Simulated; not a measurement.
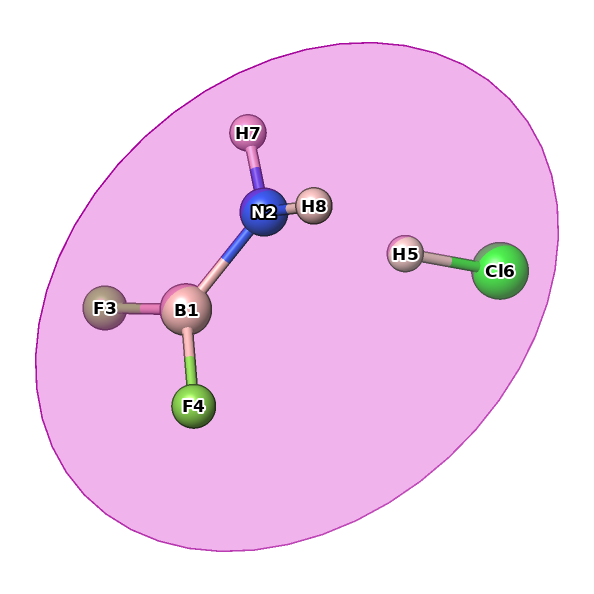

A disc through the centre of mass is drawn in. Distant atoms are faded towards the background colour. Computed geometry: PBE0-D4/def2-TZVP optimisation.

> Is the plane of the disc a mirror plane of the structure?

Yes. The reflection leaves B1, N2, H5, Cl6 in place and moves F3 ↔ F4; H7 ↔ H8. The point group is Cs.

The PBE0-D4/def2-TZVP run behind this (8 atoms in its input) needed 72 s of wall time on 4 threads of Intel Xeon at 2.5 GHz. The host was shared, and the program was a development build.
